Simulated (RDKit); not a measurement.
**Geometry relaxation, with input and output: CH₅BCl₂Si**

System: CH₅BCl₂Si, SMILES C[SiH2]B(Cl)Cl.
Method: UFF (RDKit 2026.09.1).

The geometry comes from this level: GFN2-xTB.

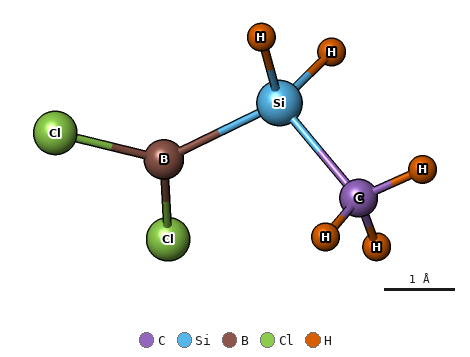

**Figure 1.** The starting structure (ball-and-stick view, seen at a tilt). Bond lengths as drawn: B–Cl 1.72 Å, B–Si 2.00 Å, C–H 1.08 to 1.09 Å, C–Si 1.90 Å and H–Si 1.47 Å.

Input file (job.py)
```python
# UFF minimise with RDKit
import json
import numpy as np
from rdkit import Chem
from rdkit.Chem import AllChem

m = Chem.MolFromMolFile("mol.sdf", removeHs=False)
symbols = [a.GetSymbol() for a in m.GetAtoms()]
start = m.GetConformer().GetPositions().copy()

ff = AllChem.UFFGetMoleculeForceField(m)
e0 = ff.CalcEnergy()
print(f"start   E = {e0:.5f} kcal/mol")
path, flag, n = [], 1, 0
while flag and n < 2000:
    flag = ff.Minimize(maxIts=20, forceTol=0.0001)
    n += 20
    path.append((n, ff.CalcEnergy(), m.GetConformer().GetPositions().tolist()))
    print(f"{n:5d}   E = {path[-1][1]:.5f} kcal/mol")
print("converged" if flag == 0 else "iteration limit reached")
final = m.GetConformer().GetPositions()
for a, p in zip(symbols, final):
    print(f"{a:<2} {p[0]:11.5f} {p[1]:11.5f} {p[2]:11.5f}")
print(f"energy gained {e0 - path[-1][1]:.4f} kcal/mol")
json.dump(dict(symbols=symbols, start=start.tolist(), start_energy=e0, energy=path[-1][1], final=final.tolist(), path=path, success=flag == 0), open("results.json", "w"))
```

File mol.sdf
```

     RDKit          3D

 10  9  0  0  0  0  0  0  0  0999 V2000
   -1.1148   -0.4249    0.9009 C   0  0  0  0  0  0  0  0  0  0  0  0
    0.6252    0.1978    0.4400 Si  0  0  0  0  0  4  0  0  0  0  0  0
    0.7796    0.3543   -1.5452 B   0  0  0  0  0  0  0  0  0  0  0  0
    0.5414   -1.0149   -2.5669 Cl  0  0  0  0  0  0  0  0  0  0  0  0
    1.1371    1.8400   -2.3373 Cl  0  0  0  0  0  0  0  0  0  0  0  0
   -1.3124   -1.3923    0.4483 H   0  0  0  0  0  0  0  0  0  0  0  0
   -1.2227   -0.5339    1.9749 H   0  0  0  0  0  0  0  0  0  0  0  0
   -1.8852    0.2609    0.5592 H   0  0  0  0  0  0  0  0  0  0  0  0
    0.8562    1.4731    1.1329 H   0  0  0  0  0  0  0  0  0  0  0  0
    1.5957   -0.7602    0.9933 H   0  0  0  0  0  0  0  0  0  0  0  0
  2  1  1  0
  3  2  1  0
  4  3  1  0
  5  3  1  0
  6  1  1  0
  7  1  1  0
  8  1  1  0
  9  2  1  0
 10  2  1  0
M  END
$$$$
```

Hardware: 1 thread of Arm Neoverse V2, 24 GiB of memory available, shared host.

Run as:
```bash
python job.py
```

Output
```
start   E = 7.55615 kcal/mol
   20   E = -1.16828 kcal/mol
   40   E = -1.17209 kcal/mol
   60   E = -1.17210 kcal/mol
   80   E = -1.17210 kcal/mol
converged
C     -1.10915    -0.42103     0.88513
Si     0.60419     0.17742     0.44904
B      0.76218     0.33458    -1.47747
Cl     0.51416    -1.14685    -2.54467
Cl     1.13731     1.96912    -2.24054
H     -1.28447    -1.41259     0.41947
H     -1.19968    -0.50887     1.98717
H     -1.86079     0.30287     0.50869
H      0.83665     1.48991     1.06956
H      1.59969    -0.78466     0.94372
energy gained 8.7283 kcal/mol
```

Trajectory as extended XYZ (Å, eV, eV/Å), 4 frames, from step=20 to step=80
```
10
Properties=species:S:1:pos:R:3 step=20 energy=-0.05066
C    -1.1099   -0.4215    0.8844
Si    0.6035    0.1765    0.4486
B     0.7661    0.3335   -1.4769
Cl    0.5134   -1.1478   -2.5445
Cl    1.1364    1.9694   -2.2391
H    -1.2850   -1.4135    0.4178
H    -1.1977   -0.5076    1.9865
H    -1.8599    0.3063    0.5118
H     0.8320    1.4881    1.0686
H     1.6013   -0.7834    0.9429
10
Properties=species:S:1:pos:R:3 step=40 energy=-0.05083
C    -1.1092   -0.4210    0.8851
Si    0.6041    0.1775    0.4490
B     0.7622    0.3345   -1.4775
Cl    0.5144   -1.1471   -2.5445
Cl    1.1372    1.9690   -2.2407
H    -1.2846   -1.4123    0.4190
H    -1.1995   -0.5094    1.9871
H    -1.8607    0.3033    0.5092
H     0.8364    1.4900    1.0696
H     1.5997   -0.7846    0.9437
10
Properties=species:S:1:pos:R:3 step=60 energy=-0.05083
C    -1.1092   -0.4210    0.8851
Si    0.6042    0.1774    0.4490
B     0.7622    0.3346   -1.4775
Cl    0.5142   -1.1469   -2.5447
Cl    1.1373    1.9691   -2.2405
H    -1.2845   -1.4126    0.4194
H    -1.1997   -0.5089    1.9872
H    -1.8608    0.3029    0.5088
H     0.8367    1.4899    1.0695
H     1.5997   -0.7846    0.9437
10
Properties=species:S:1:pos:R:3 step=80 energy=-0.05083
C    -1.1092   -0.4210    0.8851
Si    0.6042    0.1774    0.4490
B     0.7622    0.3346   -1.4775
Cl    0.5142   -1.1468   -2.5447
Cl    1.1373    1.9691   -2.2405
H    -1.2845   -1.4126    0.4195
H    -1.1997   -0.5089    1.9872
H    -1.8608    0.3029    0.5087
H     0.8367    1.4899    1.0696
H     1.5997   -0.7847    0.9437
```

Key numbers

```csv
quantity,value
outcome,converged
total energy,−0.001868 hartree
peak memory,0.074 GiB
```

The RDKit run behind this (10 atoms in its input) needed 0.14 s on one thread of Arm Neoverse V2. The machine was shared, so the time is rough.
